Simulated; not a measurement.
System: Co2SiGe, space group P-3m1, 4 atoms in the cell.

```cif
data_structure
_symmetry_space_group_name_H-M 'P 1'
_symmetry_Int_Tables_number 1
_cell_length_a 3.5216
_cell_length_b 3.5216
_cell_length_c 5.0121
_cell_angle_alpha 90.000
_cell_angle_beta 90.000
_cell_angle_gamma 120.000
_cell_volume 53.83
loop_
_atom_site_label
_atom_site_type_symbol
_atom_site_fract_x
_atom_site_fract_y
_atom_site_fract_z
_atom_site_occupancy
Co1 Co 0.33333 0.66667 0.79770 1
Co2 Co 0.66667 0.33333 0.20230 1
Si1 Si 0.00000 0.00000 0.00000 1
Ge1 Ge 0.00000 0.00000 0.50000 1
```

DFT PBE, scalar-relativistic, plane waves, PAW, no spin polarisation, 18×18×10 k mesh, Gaussian smearing of 0.1 eV.

What will the band structure and density of states look like? The path is Γ–M–K–Γ–A–L–H–A|L–M|H–K.

A metal: 3 bands cross the Fermi level along this path. Bands cross the Fermi level on every line of the path. At H the nearest levels lie 0.14 eV below and 0.10 eV above the Fermi level. The density of states at the Fermi level isn't well fixed here: it changes fast, and within 0.3 eV it runs from 1.9 to 5 per eV and cell.

The run has no spin polarisation, so a magnetic state may lie lower. The structure is an invented one, so it need not be a known or stable phase.

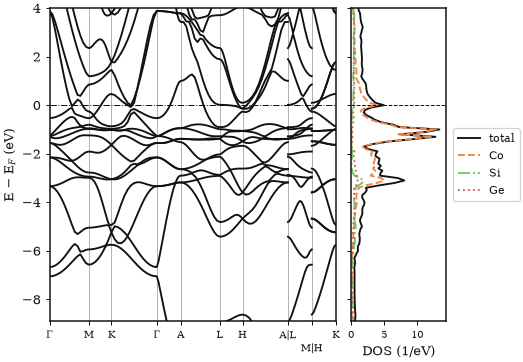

Band structure and density of states. Energies are counted from the Fermi level. The partial curves are projected on Löwdin-orthogonalised atomic shells.

Run time: the PBE single point behind this (4 atoms in its input) took 2.5 min of wall time on one thread of Intel Xeon Platinum 8259CL (Skylake/Cascade Lake), with a peak memory of 0.96 GiB. Command: `dft run input.yaml --threads 1 --pin off --max-ram 2560MiB --backend cpu --events-out ev --progress --plain --runs-dir out`. The host was shared, and the program was a development build.
